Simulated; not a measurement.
# Run report: C$_{2}$H$_{7}$FOSi, geometry relaxation

System: C$_{2}$H$_{7}$FOSi.
Method: RKS revPBE-D4/def2-SVP.

The input holds or restrains some coordinates. It belongs to a series of runs on one base structure; here: pulled along the bonds that form and break, towards end B. Figures and captions count atoms from 1; the log counts them from 0 in places.

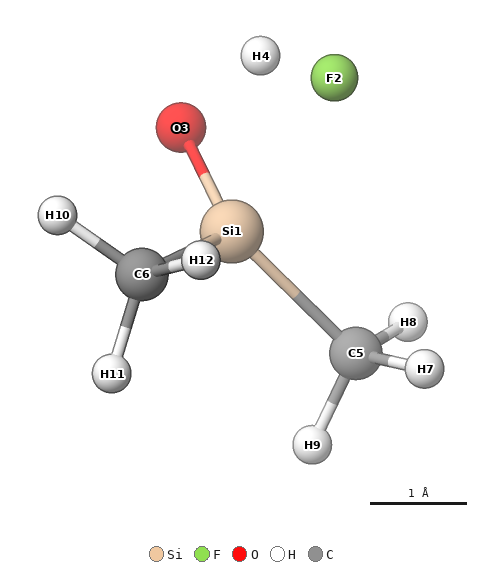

*The input geometry (ball-and-stick view, seen at a tilt; atoms are numbered from 1 in the order of the input).*

Bond lengths as drawn: C–H 1.09 Å, C–Si 1.89 Å and O–Si 1.57 Å.

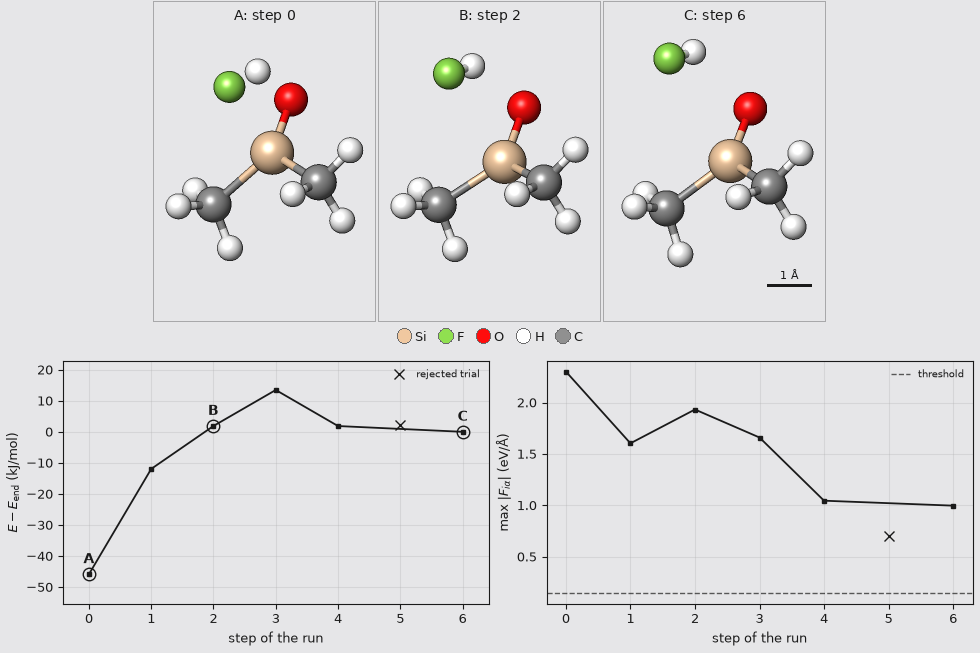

*Frames of the restrained relaxation (ball-and-stick view, seen at a tilt) above the curves, on which the letters mark them (the first geometry is step 0 here and step 1 in the log).*

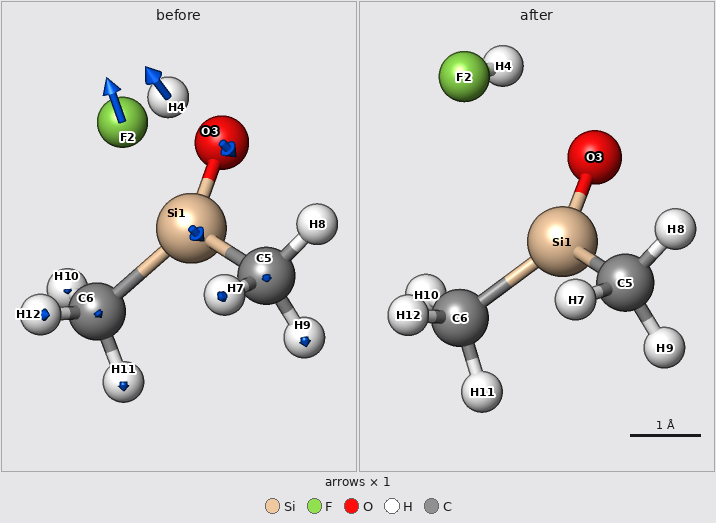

*Before (left) and after (right) the restrained relaxation, at one scale (ball-and-stick view, seen at a tilt). The blue arrows give the displacements, at true length.*

The energy rises by 45.9 kJ/mol in 6 geometry steps. Largest force component: 2.3 eV/Å at the start, 1 eV/Å at the end. The line search rejected the trial step at point 5 (counted from 0) and went back. The atom that moves furthest after the best rigid fit is F2 (0.70 Å). Largest moves by element: F 0.70 Å, H 0.64 Å, O 0.36 Å, Si 0.32 Å, C 0.12 Å. Among the contacts that change: F2–H4 1.206 → 0.923 Å, C5–H7 1.085 → 1.111 Å, Si1–C5 1.889 → 1.873 Å. New bonds form: F2–H4 (1.21 → 0.92 Å). Among the angles that change: C5–Si1–C6 113.6° → 111.3°. (Atoms are counted from 1 in the order of the input.)

These pictures come from the run below.

The input
```yaml
crystal:
  periodic: [false, false, false]
  atoms:
    - { symbol: Si, position_ang: [-0.1852, -0.4442, -0.1022] }
    - { symbol: F, position_ang: [1.153, -0.8173, -1.5433] }
    - { symbol: O, position_ang: [-0.6124, -1.8693, -0.605] }
    - { symbol: H, position_ang: [0.3634, -1.7189, -1.4121] }
    - { symbol: C, position_ang: [0.8721, -0.1877, 1.4426] }
    - { symbol: C, position_ang: [-1.0773, 1.1207, -0.6754] }
    - { symbol: H, position_ang: [1.61, 0.5941, 1.2929] }
    - { symbol: H, position_ang: [1.4001, -1.1005, 1.7007] }
    - { symbol: H, position_ang: [0.2608, 0.0935, 2.2951] }
    - { symbol: H, position_ang: [-1.8501, 0.8757, -1.3978] }
    - { symbol: H, position_ang: [-1.5477, 1.6419, 0.1531] }
    - { symbol: H, position_ang: [-0.3868, 1.812, -1.1486] }
basis:
  gaussian: { orbitals: def2-SVP }
hamiltonian:
  xc: revpbe
  dispersion: d4
relax:
  f_tol: 0.15
  max_steps: 25
  restrain:
    - { distance: [3, 1], at: 0.88, k: 30.0 }
    - { distance: [0, 1], at: 2.98, k: 30.0 }
    - { distance: [3, 2], at: 2.27, k: 30.0 }
```

Launched with:
```bash
dft run input.yaml --threads 2 --pin off --max-ram 3072MiB --backend cpu --events-out ev --progress --plain --runs-dir out
```

Output
```
The last accepted step is kept in [file] (removed where the run ends without a failure and the disk answers)
Engine: dft, aarch64-unknown-linux-gnu
Functional definition: revPBE
  parameter kappa = 1.245
  parameter beta = 0.06672455060314922
  exchange = pbe_x(kappa = kappa, mu = beta*pi^2/3)
  correlation = pbe_c(beta = beta)
1209 factors; their error is unknown
mean field evaluation 1: about -14802.8566 eV, gradient 8.8e1 eV
mean field evaluation 2: about -14763.5140 eV, gradient 1.6e2 eV
mean field evaluation 4: about -14819.2129 eV, gradient 8.5e0 eV
mean field evaluation 8: about -14819.3475 eV, gradient 2.5e-1 eV
mean field evaluation 16: about -14819.2833 eV, gradient 1.5e-4 eV
mean field -14819.28327421 eV, -544.5986154564 hartree, gradient 1.3e-5 eV, S^2 0.000000; 0 other end points of the search recorded, 0 dependent functions left out
the calculation of the forces begins
reference -14819.28331932 eV, -544.5986171141 hartree; 25, 25 occupied and 84, 84 virtual orbitals, 1209 factors
relax step   1: F+E_penalty+E_count = -14819.96294090 eV  Δ(F+E_penalty+E_count) = +0.000e0 eV  max|allowed force component| = 2.302e0 eV/Å  E_restraint = 30.79049815 eV  max|allowed force component, restraints' pulls added| = 2.811e1 eV/Å  Δτ_max = 0.0000 Å  (29 SCF iters, accepted)
  distance H 3 - F 1 = 1.2056 Å
  distance Si 0 - F 1 = 2.0017 Å
  distance H 3 - O 2 = 1.2752 Å
these checks for a lower state are left out or cut short: starts, cluster_reference, orbital_swaps, neighbouring_geometries, increment
1209 factors; their error is unknown
mean field -14818.89999421 eV, -544.5845301760 hartree, gradient 1.8e-5 eV, S^2 0.000000; 0 other end points of the search recorded, 0 dependent functions left out
the calculation of the forces begins
reference -14818.90003885 eV, -544.5845318165 hartree; 25, 25 occupied and 84, 84 virtual orbitals, 1209 factors
relax step   2: F+E_penalty+E_count = -14819.61145506 eV  Δ(F+E_penalty+E_count) = +3.515e-1 eV  max|allowed force component| = 1.603e0 eV/Å  E_restraint = 12.55371288 eV  max|allowed force component, restraints' pulls added| = 1.982e1 eV/Å  Δτ_max = 0.1930 Å  (36 SCF iters, accepted)
  distance H 3 - F 1 = 1.0925 Å
  distance Si 0 - F 1 = 2.3533 Å
  distance H 3 - O 2 = 1.6383 Å
these checks for a lower state are left out or cut short: starts, cluster_reference, orbital_swaps, neighbouring_geometries, increment
1209 factors; their error is unknown
mean field evaluation 32: about -14818.7752 eV, gradient 4.5e-5 eV
mean field -14818.77521070 eV, -544.5799444667 hartree, gradient 1.8e-5 eV, S^2 0.000000; 0 other end points of the search recorded, 0 dependent functions left out
the calculation of the forces begins
reference -14818.77525513 eV, -544.5799460994 hartree; 25, 25 occupied and 84, 84 virtual orbitals, 1209 factors
relax step   3: F+E_penalty+E_count = -14819.46809176 eV  Δ(F+E_penalty+E_count) = +1.434e-1 eV  max|allowed force component| = 1.932e0 eV/Å  E_restraint = 3.12337869 eV  max|allowed force component, restraints' pulls added| = 7.235e0 eV/Å  Δτ_max = 0.1950 Å  (35 SCF iters, accepted)
  distance H 3 - F 1 = 0.9368 Å
  distance Si 0 - F 1 = 2.6396 Å
  distance H 3 - O 2 = 1.9714 Å
these checks for a lower state are left out or cut short: starts, cluster_reference, orbital_swaps, neighbouring_geometries, increment
1209 factors; their error is unknown
mean field -14818.67814695 eV, -544.5763774395 hartree, gradient 5.0e-6 eV, S^2 0.000000; 0 other end points of the search recorded, 0 dependent functions left out
the calculation of the forces begins
reference -14818.67819129 eV, -544.5763790689 hartree; 25, 25 occupied and 84, 84 virtual orbitals, 1209 factors
relax step   4: F+E_penalty+E_count = -14819.34799477 eV  Δ(F+E_penalty+E_count) = +1.201e-1 eV  max|allowed force component| = 1.660e0 eV/Å  E_restraint = 0.08631066 eV  max|allowed force component, restraints' pulls added| = 1.965e0 eV/Å  Δτ_max = 0.1946 Å  (30 SCF iters, accepted)
  distance H 3 - F 1 = 0.9091 Å
  distance Si 0 - F 1 = 2.9156 Å
  distance H 3 - O 2 = 2.2423 Å
these checks for a lower state are left out or cut short: starts, cluster_reference, orbital_swaps, neighbouring_geometries, increment
1209 factors; their error is unknown
mean field -14818.80956170 eV, -544.5812068425 hartree, gradient 6.6e-6 eV, S^2 0.000000; 0 other end points of the search recorded, 0 dependent functions left out
the calculation of the forces begins
reference -14818.80960694 eV, -544.5812085053 hartree; 25, 25 occupied and 84, 84 virtual orbitals, 1209 factors
relax step   5: F+E_penalty+E_count = -14819.46832765 eV  Δ(F+E_penalty+E_count) = -1.203e-1 eV  max|allowed force component| = 1.045e0 eV/Å  E_restraint = 0.02786462 eV  max|allowed force component, restraints' pulls added| = 5.605e-1 eV/Å  Δτ_max = 0.1907 Å  (31 SCF iters, accepted)
  distance H 3 - F 1 = 0.9223 Å
  distance Si 0 - F 1 = 2.9733 Å
  distance H 3 - O 2 = 2.2745 Å
these checks for a lower state are left out or cut short: starts, cluster_reference, orbital_swaps, neighbouring_geometries, increment
1209 factors; their error is unknown
mean field -14818.80739928 eV, -544.5811273750 hartree, gradient 9.1e-6 eV, S^2 0.000000; 0 other end points of the search recorded, 0 dependent functions left out
the calculation of the forces begins
reference -14818.80744466 eV, -544.5811290427 hartree; 25, 25 occupied and 84, 84 virtual orbitals, 1209 factors
relax step   6: F+E_penalty+E_count = -14819.46602003 eV  Δ(F+E_penalty+E_count) = +2.308e-3 eV  max|allowed force component| = 7.007e-1 eV/Å  E_restraint = 0.05696194 eV  max|allowed force component, restraints' pulls added| = 1.326e0 eV/Å  Δτ_max = 0.1901 Å  (30 SCF iters, rejected (line search))
  distance H 3 - F 1 = 0.9403 Å
  distance Si 0 - F 1 = 2.9845 Å
  distance H 3 - O 2 = 2.2820 Å
these checks for a lower state are left out or cut short: starts, cluster_reference, orbital_swaps, neighbouring_geometries, increment
1209 factors; their error is unknown
mean field -14818.82423698 eV, -544.5817461490 hartree, gradient 1.7e-5 eV, S^2 0.000000; 0 other end points of the search recorded, 0 dependent functions left out
the calculation of the forces begins
reference -14818.82428188 eV, -544.5817477994 hartree; 25, 25 occupied and 84, 84 virtual orbitals, 1209 factors
relax step   7: F+E_penalty+E_count = -14819.48758986 eV  Δ(F+E_penalty+E_count) = -1.926e-2 eV  max|allowed force component| = 9.967e-1 eV/Å  E_restraint = 0.02960384 eV  max|allowed force component, restraints' pulls added| = 1.173e-1 eV/Å  Δτ_max = 0.0950 Å  (30 SCF iters, accepted)
  distance H 3 - F 1 = 0.9226 Å
  distance Si 0 - F 1 = 2.9724 Å
  distance H 3 - O 2 = 2.2601 Å
1209 factors; their error is unknown
mean field evaluation 64: about -14818.8911 eV, gradient 1.7e-1 eV
mean field -14818.82423698 eV, -544.5817461490 hartree, gradient 1.6e-5 eV, S^2 0.000000; 1 other end points of the search recorded, 0 dependent functions left out
the calculation of the forces begins
reference -14818.82428188 eV, -544.5817477994 hartree; 25, 25 occupied and 84, 84 virtual orbitals, 1209 factors
Total energy: -14819.48763477 eV, -544.6061255682 hartree
Atom 0 at    -0.425819    -0.455985     0.109953 Å, force     0.124873    -0.059636    -0.151353 eV/Å
Atom 1 at     1.475292    -1.146584    -2.068112 Å, force     0.679538     0.850579    -0.100790 eV/Å
Atom 2 at    -0.859002    -1.882809    -0.370617 Å, force     0.226302     0.118334    -0.136550 eV/Å
Atom 3 at     0.832661    -1.776851    -1.865571 Å, force    -0.996714    -0.814303     0.414772 eV/Å
Atom 4 at     0.790262    -0.134439     1.498383 Å, force     0.050210    -0.061101     0.007674 eV/Å
Atom 5 at    -1.123718     1.144533    -0.569401 Å, force    -0.040787    -0.014474    -0.077349 eV/Å
Atom 6 at     1.494581     0.683338     1.235209 Å, force    -0.023885    -0.046724    -0.007695 eV/Å
Atom 7 at     1.355644    -1.056407     1.735814 Å, force     0.016597     0.034285     0.041975 eV/Å
Atom 8 at     0.236499     0.187185     2.406782 Å, force     0.006292    -0.010206     0.011636 eV/Å
Atom 9 at    -1.878085     0.930218    -1.351357 Å, force    -0.003243     0.071559     0.011146 eV/Å
Atom 10 at    -1.588368     1.742908     0.242994 Å, force    -0.022045    -0.016810    -0.008045 eV/Å
Atom 11 at    -0.310047     1.764893    -1.004076 Å, force    -0.017138    -0.051503    -0.005422 eV/Å
Dipole moment:     0.023002     0.613622     0.358989 e Å
```

Trajectory as extended XYZ (Å, eV, eV/Å), 7 frames, from step=1 to step=7
```
12
Properties=species:S:1:pos:R:3:forces:R:3 step=1 energy=-14819.96294
Si   -0.1852   -0.4442   -0.1022    1.6871   2.1060  -0.2182
F     1.1530   -0.8173   -1.5433    0.2279   0.8597   0.2913
O    -0.6124   -1.8693   -0.6050   -0.5530  -2.3016  -0.9626
H     0.3634   -1.7189   -1.4121   -1.1228  -0.2565   0.9370
C     0.8721   -0.1877    1.4426   -0.5884  -0.3038  -0.7484
C    -1.0773    1.1207   -0.6754    0.2534  -0.8761   0.3288
H     1.6100    0.5941    1.2929    0.4737   0.6546  -0.2038
H     1.4001   -1.1005    1.7007    0.3268  -0.6942   0.1094
H     0.2608    0.0935    2.2951   -0.5079   0.2429   0.6156
H    -1.8501    0.8757   -1.3978   -0.5075  -0.2541  -0.5199
H    -1.5477    1.6419    0.1531   -0.3096   0.3665   0.6677
H    -0.3868    1.8120   -1.1486    0.6202   0.4566  -0.2968
12
Properties=species:S:1:pos:R:3:forces:R:3 step=2 energy=-14819.61146
Si   -0.3019   -0.4303    0.0124    0.7149  -0.7250  -1.1023
F     1.2627   -0.8847   -1.6858   -1.6034  -1.3558   0.5434
O    -0.7434   -1.8812   -0.4918    0.3851   0.4340  -0.0738
H     0.5162   -1.6642   -1.5166    0.8911   1.4818   0.2044
C     0.8680   -0.1876    1.4494   -0.2067  -0.0656  -0.3594
C    -1.0846    1.1231   -0.6707    0.1126  -0.3417   0.1570
H     1.6120    0.6004    1.2880    0.1682   0.4070  -0.1761
H     1.4022   -1.1083    1.7006    0.0940  -0.4611   0.0195
H     0.2574    0.0973    2.3069   -0.2912   0.2198   0.6648
H    -1.8560    0.8727   -1.4032   -0.3435  -0.2088  -0.2916
H    -1.5539    1.6504    0.1601   -0.3460   0.4658   0.4740
H    -0.3787    1.8125   -1.1494    0.4247   0.1496  -0.0599
12
Properties=species:S:1:pos:R:3:forces:R:3 step=3 energy=-14819.46809
Si   -0.4101   -0.4224    0.1155    0.5317  -1.9323  -1.6738
F     1.3300   -0.9600   -1.7952    0.5804   0.7020  -0.0823
O    -0.8501   -1.8840   -0.3953    0.4409   1.4971   0.5552
H     0.6709   -1.6015   -1.6173   -0.8742  -0.7570   0.3236
C     0.8657   -0.1869    1.4501   -0.1804   0.0469   0.0324
C    -1.0868    1.1230   -0.6678   -0.1391  -0.0361   0.2002
H     1.6125    0.6050    1.2847   -0.0172   0.2873  -0.2150
H     1.4016   -1.1132    1.6997   -0.0524  -0.3225  -0.0326
H     0.2566    0.1001    2.3158   -0.0443   0.1890   0.6859
H    -1.8592    0.8700   -1.4055   -0.2491  -0.1606  -0.1427
H    -1.5585    1.6579    0.1640   -0.3670   0.5459   0.2620
H    -0.3728    1.8120   -1.1487    0.3707  -0.0597   0.0872
12
Properties=species:S:1:pos:R:3:forces:R:3 step=4 energy=-14819.34800
Si   -0.4732   -0.4228    0.1724    0.5761  -1.4006  -1.3869
F     1.4463   -1.0181   -1.9399    1.3299   1.3751  -0.3250
O    -0.9378   -1.8695   -0.3043    0.3838   1.0831   0.3501
H     0.7840   -1.5988   -1.7149   -1.6599  -1.4588   0.5754
C     0.8480   -0.1805    1.4659   -0.1566   0.0641   0.2762
C    -1.1037    1.1275   -0.6473   -0.2675   0.1348   0.1959
H     1.5939    0.6140    1.2695   -0.1415   0.1047  -0.1680
H     1.3835   -1.1202    1.6947   -0.1120  -0.1044  -0.0427
H     0.2701    0.1123    2.3643    0.1482   0.0906   0.3725
H    -1.8692    0.8649   -1.3991   -0.0992  -0.0483  -0.0036
H    -1.5861    1.7001    0.1670   -0.1965   0.3475  -0.0060
H    -0.3558    1.7909   -1.1282    0.1953  -0.1878   0.1621
12
Properties=species:S:1:pos:R:3:forces:R:3 step=5 energy=-14819.46833
Si   -0.3948   -0.4123    0.1060   -0.1834  -0.5766  -0.2075
F     1.4878   -1.1458   -2.0753    0.6917   0.8460  -0.1231
O    -0.8895   -1.8451   -0.3294    0.4578   0.4931  -0.0889
H     0.8268   -1.7353   -1.8179   -1.0449  -0.8498   0.4399
C     0.8210   -0.1520    1.5089   -0.0231   0.0055   0.0311
C    -1.1332    1.1575   -0.6045   -0.0421   0.0095   0.0444
H     1.5564    0.6490    1.2965    0.0101   0.0381  -0.0202
H     1.3523   -1.0982    1.7259    0.0152  -0.0073  -0.0073
H     0.2581    0.1399    2.4238    0.0204   0.0207  -0.0426
H    -1.8935    0.8913   -1.3637    0.0108   0.0095  -0.0224
H    -1.6275    1.7447    0.2000    0.0444   0.0059  -0.0103
H    -0.3641    1.8063   -1.0704    0.0432   0.0053   0.0068
12
Properties=species:S:1:pos:R:3:forces:R:3 step=6 energy=-14819.46602 accepted=F
Si   -0.4195   -0.4026    0.1366    0.1585  -0.7007  -0.5609
F     1.4684   -1.1869   -2.0378    0.0569   0.1375   0.0052
O    -0.8236   -1.8368   -0.3770    0.1728   0.4633   0.1047
H     0.8252   -1.8677   -1.9543   -0.2885   0.0121   0.3120
C     0.8120   -0.1318    1.5242   -0.0808   0.0048   0.1134
C    -1.1406    1.1714   -0.5835   -0.1181   0.0241   0.0842
H     1.5211    0.6922    1.3026   -0.0223   0.0033  -0.0212
H     1.3733   -1.0672    1.7176   -0.0140   0.0288  -0.0160
H     0.2615    0.1387    2.4533    0.0550   0.0165  -0.0210
H    -1.8723    0.9148   -1.3752    0.0318   0.0270   0.0204
H    -1.6580    1.7574    0.2077    0.0293   0.0150  -0.0423
H    -0.3476    1.8184   -1.0143    0.0192  -0.0318   0.0216
12
Properties=species:S:1:pos:R:3:forces:R:3 step=7 energy=-14819.48759
Si   -0.4258   -0.4560    0.1100    0.1249  -0.0596  -0.1514
F     1.4753   -1.1466   -2.0681    0.6795   0.8506  -0.1008
O    -0.8590   -1.8828   -0.3706    0.2263   0.1183  -0.1366
H     0.8327   -1.7769   -1.8656   -0.9967  -0.8143   0.4148
C     0.7903   -0.1344    1.4984    0.0502  -0.0611   0.0077
C    -1.1237    1.1445   -0.5694   -0.0408  -0.0145  -0.0773
H     1.4946    0.6833    1.2352   -0.0239  -0.0467  -0.0077
H     1.3556   -1.0564    1.7358    0.0166   0.0343   0.0420
H     0.2365    0.1872    2.4068    0.0063  -0.0102   0.0116
H    -1.8781    0.9302   -1.3514   -0.0032   0.0716   0.0111
H    -1.5884    1.7429    0.2430   -0.0220  -0.0168  -0.0080
H    -0.3100    1.7649   -1.0041   -0.0171  -0.0515  -0.0054
```

Key numbers

| quantity | value |
| --- | --- |
| outcome | converged under the restraints of the input |
| total energy | −14819.4876 eV |
| mean-field energy | −14818.8243 eV |
| largest force (length of the vector) at the end, held atoms and coordinates included | 1.352 eV/Å |
| hardware | 2 threads of Arm Neoverse V2, 24 GiB of memory available, shared host |
| wall time | 16 s (CPU time 32 s) |
| peak memory | 0.16 GiB |
